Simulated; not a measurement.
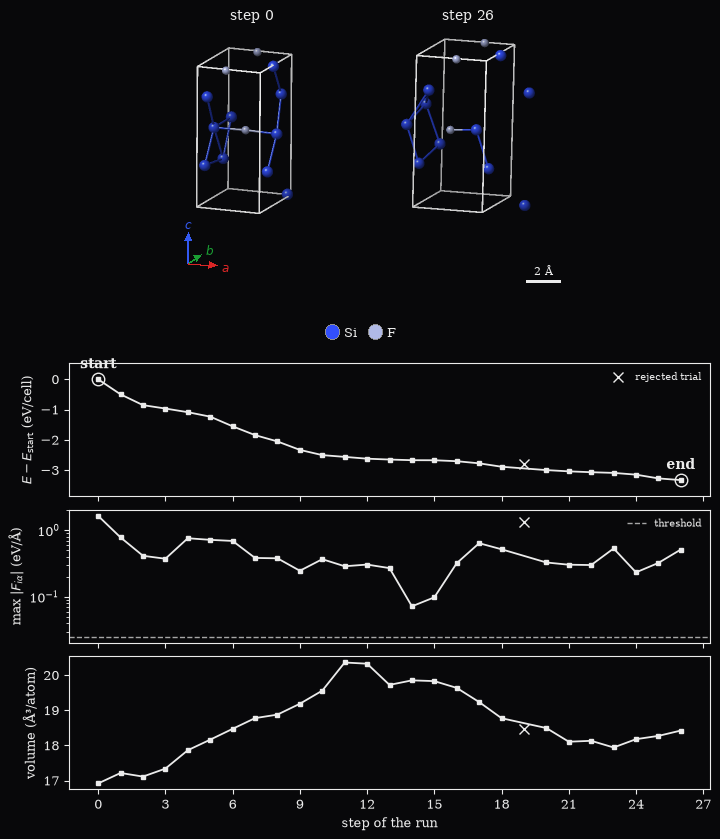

First and last geometry of a relaxation of solid Si4F (a generated structure, set up in P1) (coarse preliminary run), with the history of the run. Style: ball-and-stick. Shown: the cell of the calculation, slightly off an axis.

Theory: DFT PBE, scalar-relativistic, plane waves, PAW. (plane-wave cutoff 420 eV; k-point mesh 6 × 4 × 4; occupations gaussian; smearing width 0.2 eV; no spin polarisation; cell and atoms relaxed; force threshold 0.025 eV/Å; at most 60 steps)

Question: Read the history and describe the run.

Answer: The run was cut off at its time limit before the relaxation converged, so the last structure is only a point on the way. After 25 accepted moves (26 points after the start) the energy has fallen by 3.327 eV per cell of the calculation. The largest force component goes from 1.7 to 0.51 eV/Å. The pressure goes from 4.62 to −0.15 GPa. The line search rejected the trial step at point 19 of the run, counted from 0. The largest move relative to the cell is that of a Si atom, 1.55 Å roughly along [3 1 0]. Largest moves by element: Si 1.55 Å, F 0.94 Å. The volume changes by +8.9 %, with a 3.957 → 4.400 Å (+11.2 %), b 5.045 → 4.564 Å (−9.5 %), c 8.479 → 9.180 Å (+8.3 %), α 89.0° → 89.8°, β 90.7° → 87.9°, γ 89.5° → 89.9°. Near-neighbour distances that change, for instance: Si–Si 4.926 → 2.539 Å, Si–Si 4.459 → 3.015 Å, Si–Si 2.482 → 3.875 Å, Si–Si 4.228 → 2.859 Å. Near contacts open: F–Si (1.98 → 2.75 Å), F–Si (2.03 → 2.82 Å), Si–Si (2.31 → 3.45 Å). Among the angles between lasting bonds that change: Si–Si–Si 119.9° → 174.2°, Si–Si–Si 129.0° → 77.0°, Si–Si–Si 118.7° → 69.2°. The space group stays P1 (No. 1). The run took 6.9 min on 1 thread of Intel(R) Xeon(R) 6975P-C (Granite Rapids), with other jobs on the host, peak memory 0.65 GiB.

```
step  E − E(0), meV/atom  largest force component, eV/Å  pressure, GPa  volume, Å³/atom      note
   0                0.00                         1.6518           4.62           16.920          
   1              -49.64                         0.7822           1.81           17.217          
   2              -85.23                         0.4141           1.45           17.115          
   3              -96.46                         0.3739           0.59           17.342          
   4             -108.46                         0.7610          -0.22           17.865          
   5             -123.26                         0.7197          -0.68           18.165          
   6             -155.15                         0.6930          -0.84           18.474          
   7             -184.14                         0.3843          -0.33           18.778          
   8             -205.08                         0.3797           0.06           18.878          
   9             -232.97                         0.2465           0.04           19.187          
  10             -250.18                         0.3682           0.24           19.561          
  11             -256.05                         0.2881          -0.15           20.361          
  12             -262.00                         0.3055          -0.91           20.327          
  13             -264.83                         0.2703           0.72           19.724          
  14             -266.97                         0.0719           0.15           19.853          
  15             -267.15                         0.0982           0.23           19.832          
  16             -270.29                         0.3207          -0.39           19.638          
  17             -277.32                         0.6409          -0.76           19.236          
  18             -288.56                         0.5186          -1.10           18.776          
  19             -279.62                         1.3227           0.30           18.467  rejected
  20             -299.67                         0.3285          -0.41           18.495          
  21             -303.81                         0.3040           0.80           18.107          
  22             -306.63                         0.3006           0.96           18.133          
  23             -308.90                         0.5339           0.64           17.943          
  24             -314.69                         0.2331           0.05           18.179          
  25             -327.13                         0.3237           0.03           18.273          
  26             -332.66                         0.5149          -0.15           18.425
```
